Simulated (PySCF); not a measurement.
**NMR shielding calculation, with input and output: C7H4FNO**

- system: C7H4FNO, SMILES O=C=Nc1cccc(F)c1
- method: GIAO WP04/pcSseg-2 NMR shielding, non-relativistic, IEF-PCM chloroform (PySCF 2.14.0)

The geometry comes from this level: PBE0-D3(BJ)/def2-TZVP. Figures and captions count atoms from 1; the log counts them from 0 in places.

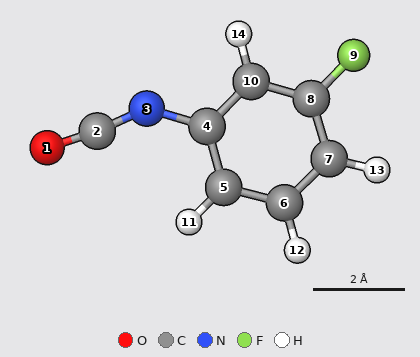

Fig. 1: The structure (ball-and-stick view, seen on its broad side; atoms are numbered from 1 in the order of the input). Bond lengths as drawn: C–C 1.38 to 1.39 Å, C–F 1.34 Å, C–H 1.08 Å, C–N 1.20 to 1.39 Å and C–O 1.16 Å.

**Input file**
```
{"job": {"kind": "nmr", "xc": "WP04", "basis": "pcSseg-2", "pop": false, "solvent": "chloroform"}, "charge": 0, "multiplicity": 1}
O      4.180435     0.412345     0.617374
C      3.119015    -0.018848     0.413497
N      2.080386    -0.579638     0.193373
C      0.734414    -0.274296     0.058181
C      0.260948     1.030119     0.188798
C     -1.091853     1.282761     0.044454
C     -1.986449     0.258227    -0.228459
C     -1.487278    -1.023534    -0.352042
F     -2.331420    -2.026116    -0.614260
C     -0.145594    -1.315118    -0.214898
H      0.953891     1.834886     0.401916
H     -1.457881     2.297302     0.146316
H     -3.047288     0.438046    -0.344389
H      0.212023    -2.330668    -0.317862
```

The first line tells a small driver script what to run in PySCF; the rest is the geometry in Å.

Launch command:
```bash
OMP_NUM_THREADS=2 python <driver script> task.json out
```

**The program's output**
```
coarse grid: 13320 points
cycle   1  E = -509.6081811691  dE =  1.964e+00  |g| = 1.259e+00  |ddm| = 3.621e+00
cycle   2  E = -508.8472104050  dE =  7.610e-01  |g| = 2.364e+00  |ddm| = 2.406e+00
cycle   3  E = -509.8001674880  dE = -9.530e-01  |g| = 6.026e-01  |ddm| = 1.675e+00
cycle   4  E = -509.8701810813  dE = -7.001e-02  |g| = 1.968e-01  |ddm| = 4.290e-01
cycle   5  E = -509.8768725755  dE = -6.691e-03  |g| = 7.404e-02  |ddm| = 1.713e-01
cycle   6  E = -509.8779792233  dE = -1.107e-03  |g| = 2.115e-02  |ddm| = 6.237e-02
cycle   7  E = -509.8780791215  dE = -9.990e-05  |g| = 5.895e-03  |ddm| = 1.932e-02
cycle   8  E = -509.8780863525  dE = -7.231e-06  |g| = 2.070e-03  |ddm| = 4.764e-03
final grid: 133752 points
cycle   9  E = -509.8888862831  dE = -1.792e-04  |g| = 1.086e-02  |ddm| = 1.041e-01
cycle  10  E = -509.8888067081  dE =  7.958e-05  |g| = 2.245e-02  |ddm| = 2.092e-02
cycle  11  E = -509.8889084476  dE = -1.017e-04  |g| = 4.542e-03  |ddm| = 1.320e-02
cycle  12  E = -509.8889125732  dE = -4.126e-06  |g| = 1.003e-03  |ddm| = 3.204e-03
cycle  13  E = -509.8889127345  dE = -1.614e-07  |g| = 3.832e-04  |ddm| = 8.949e-04
cycle  14  E = -509.8889127596  dE = -2.504e-08  |g| = 9.060e-05  |ddm| = 3.332e-04
cycle  15  E = -509.8889127612  dE = -1.684e-09  |g| = 3.080e-05  |ddm| = 9.528e-05
cycle  16  E = -509.8889127614  dE = -1.608e-10  |g| = 1.065e-05  |ddm| = 2.347e-05
```

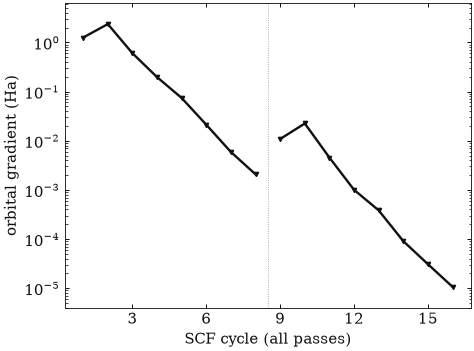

Fig. 2: Convergence of the self-consistent field: orbital gradient against the SCF cycle. The dotted line marks the change from a coarse to the final integration grid. The first 8 cycles use a coarse grid, the final grid takes over at cycle 9, and the field converges after 16 cycles in all.

```
converged SCF energy = -509.8889127614

GIAO shielding tensors (ppm)
atom      isotropic    diamagn.    paramagn.     s11        s22        s33       span
  0 O      159.097     392.593    -233.496     41.917    122.430    312.944    271.027
  1 C       41.848     266.790    -224.943    -70.325    -48.317    244.185    314.510
  2 N      182.281     319.460    -137.179     93.554    135.458    317.831    224.277
  3 C       28.224     254.734    -226.510    -74.068     40.935    117.805    191.873
  4 C       40.478     258.736    -218.258    -57.367     30.237    148.564    205.930
  5 C       33.818     253.284    -219.466    -76.439     15.126    162.765    239.204
  6 C       52.319     255.117    -202.798    -33.555     32.861    157.651    191.206
  7 C       -3.241     254.927    -258.168    -90.505     13.803     66.978    157.483
  8 F      298.584     472.380    -173.796    223.894    309.975    361.883    137.988
  9 C       53.746     255.065    -201.319    -21.649     35.652    147.235    168.885
 10 H       24.688      33.915      -9.227     21.146     23.539     29.377      8.231
 11 H       24.389      30.271      -5.882     21.181     24.469     27.518      6.337
 12 H       24.773      29.162      -4.388     21.657     24.866     27.796      6.139
 13 H       24.973      30.483      -5.509     21.378     24.279     29.263      7.885
```

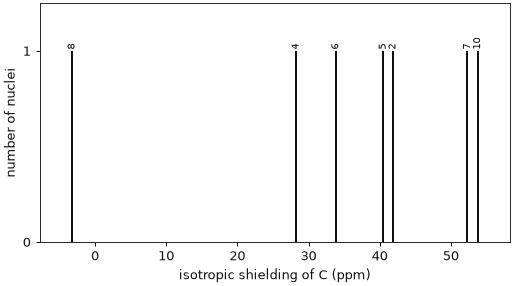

Fig. 3: Isotropic shieldings of the carbon nuclei in this fixed geometry, labelled by atom number; shielding grows to the right, so chemical shift grows to the left. The least shielded is C8 (−3.2 ppm), the most shielded C10 (53.7 ppm).

**Key numbers**

- outcome: converged
- total energy: −509.888913 hartree
- HOMO: −8.25 eV
- LUMO: −3.01 eV
- dipole moment: 2.35 D
- isotropic shielding, O: 159.1 ppm
- isotropic shielding, C: −3.2 to 53.7 ppm
- isotropic shielding, N: 182.3 ppm
- isotropic shielding, F: 298.6 ppm
- isotropic shielding, H: 24.4 to 25.0 ppm
- hardware: 2 CPU threads, shared host
- wall time: 75 s (CPU time 2.8 min)
- peak memory: 2.8 GiB

Hardware: 2 threads of Intel Xeon Platinum 8259CL. The machine was shared with other jobs.
